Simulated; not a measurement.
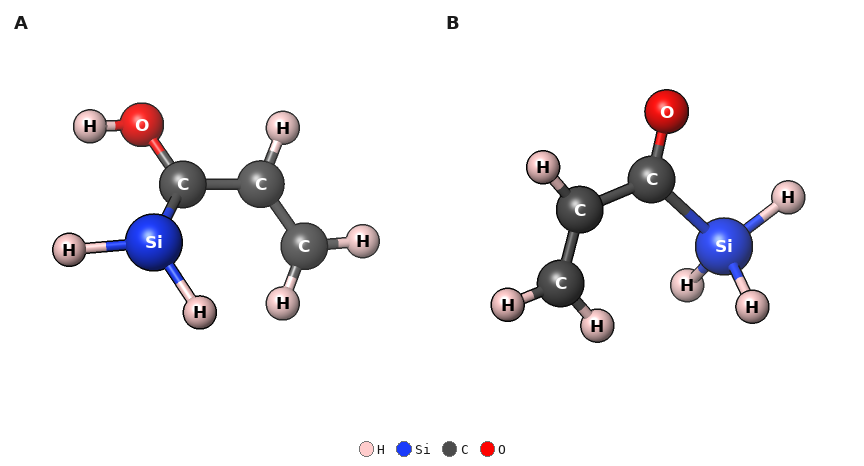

2 stationary structures of one formula. Geometries: PBE0-D4/def2-TZVP. Electronic energies: CCSD(T)/CBS (MP2 limit from def2-TZVPP and def2-QZVPP plus CCSD(T) − MP2), without zero-point energy. Each is one conformer, not always the lowest.

Which is lowest in energy, and by how much?

B is lowest (a minimum); A lies 111.2 kJ/mol above it (a minimum).

Give E(B) − E(A) in kJ/mol at these levels too: SPW92 (LDA)/def2-SVP; RHF/STO-3G; direct RPA on PBE orbitals (frozen core)/def2-TZVPP; PBE0-D4/def2-TZVP; RHF-CCSD(T) (frozen core)/def2-TZVPP; BHLYP-D4/def2-TZVPP; r2SCAN0-D4/def2-TZVPP; ωB97M-V/def2-TZVPP.

| level | E(B) − E(A) (kJ/mol) |
| --- | --- |
| SPW92 (LDA)/def2-SVP | −76.5 |
| RHF/STO-3G | −229.9 |
| direct RPA on PBE orbitals (frozen core)/def2-TZVPP | −118.1 |
| PBE0-D4/def2-TZVP | −109.5 |
| RHF-CCSD(T) (frozen core)/def2-TZVPP | −114.3 |
| BHLYP-D4/def2-TZVPP | −128.9 |
| r2SCAN0-D4/def2-TZVPP | −110.5 |
| ωB97M-V/def2-TZVPP | −121.9 |

Cost: 16 of the runs behind this (inputs of 11 atoms) took 0.15 s to 2.7 min of wall time each (median 4.6 s), on 4 threads of Intel Xeon Platinum 8488C. The hosts were shared with other jobs. The program was a development build.
